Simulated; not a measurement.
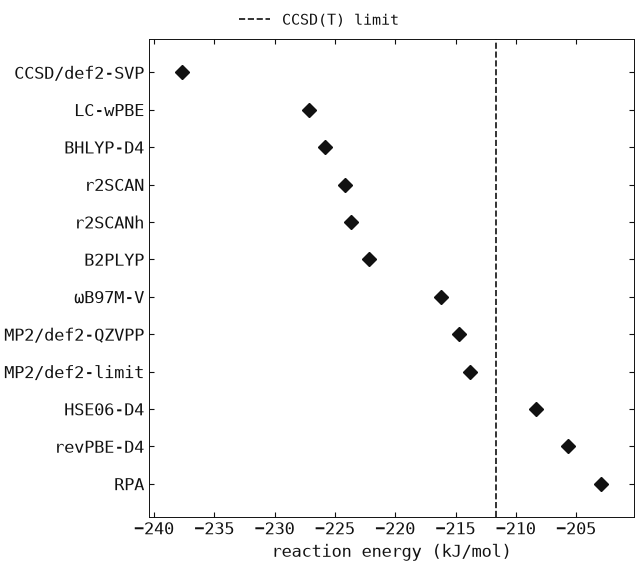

Electronic reaction energy of C₃H₇ClMg (C[CH](C)[Mg][Cl]) + HF (F) → MgClF ([F][Mg][Cl]) + C₃H₈ (CCC) (SMILES in brackets) at several levels (functionals in def2-TZVPP unless a basis is named), isolated molecules at PBE0-D4 triple-zeta geometries, minima by their frequencies, no zero-point or thermal terms. The line is frozen-core CCSD(T) at the basis limit (MP2 extrapolated from triple and quadruple zeta, plus CCSD(T) less MP2 in a smaller set). B2PLYP and RPA hold a correlation term that converges slowly with the basis, so part of the distance to the limit is basis error. No dispersion term is added to LC-wPBE, r2SCAN, r2SCANh and B2PLYP. The distance of CCSD/def2-SVP and MP2/def2-QZVPP to the limit includes basis error.

> What do zero-point energy and temperature add?

Zero-point change 10.5 kJ/mol; at 298.15 K and 1 bar the CCSD(T) limit plus thermal terms gives an enthalpy of reaction of −204.8 and a free energy of −203.0 kJ/mol (harmonic PBE0-D4 modes, ideal gas).

> Give the values.

```csv
level,kJ/mol,less CCSD(T) limit
CCSD/def2-SVP,−237.6,−26.0
LC-wPBE,−227.1,−15.5
BHLYP-D4,−225.8,−14.2
r2SCAN,−224.2,−12.5
r2SCANh,−223.7,−12.0
B2PLYP,−222.2,−10.6
ωB97M-V,−216.2,−4.6
MP2/def2-QZVPP,−214.7,−3.1
MP2/def2-limit,−213.8,−2.2
HSE06-D4,−208.3,3.3
revPBE-D4,−205.7,6.0
RPA,−203.0,8.7
CCSD(T) limit,−211.6,0.0
```

Known limits of this run: outer-core shells are correlated without core-valence functions, which makes the correlated values less sure; one conformer of each flexible molecule.
